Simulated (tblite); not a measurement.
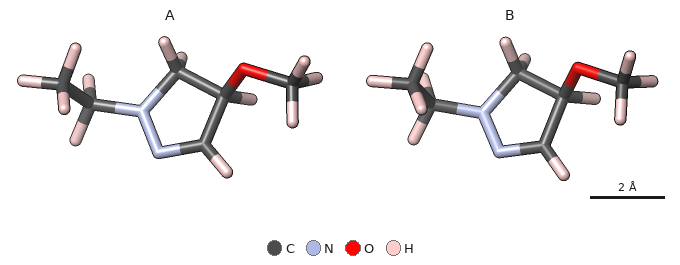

Two geometries of C6H12N2O, drawn at one scale. One is the start of a relaxation, the other its converged end. A stick model, seen at a tilt.

These are results of GFN2-xTB geometry optimisation, gas phase in tblite 0.8.0, not measurements. 

Which one is relaxed?

Answer. Structure B is the relaxed one. The atom that moves furthest after the best rigid fit is an H atom (0.49 Å). Largest moves by element: H 0.49 Å, C 0.32 Å, N 0.30 Å, O 0.18 Å. Among the contacts that change: C–N 1.297 → 1.273 Å, C–O 1.426 → 1.403 Å, C–N 1.460 → 1.440 Å, C–C 1.510 → 1.530 Å. Among the angles between lasting bonds that change: N–N–C 105.9° → 111.2°, C–C–H 120.9° → 125.4°, C–N–N 122.0° → 117.7°. After 99 geometry steps the energy has fallen by 20.3 kJ/mol.

Timing: the GFN2-xTB geometry optimisation behind this (21 atoms in its input) needed 1.1 s of wall time on one thread of Arm Neoverse N1, with a peak memory of 0.18 GiB. The host was shared with other jobs.
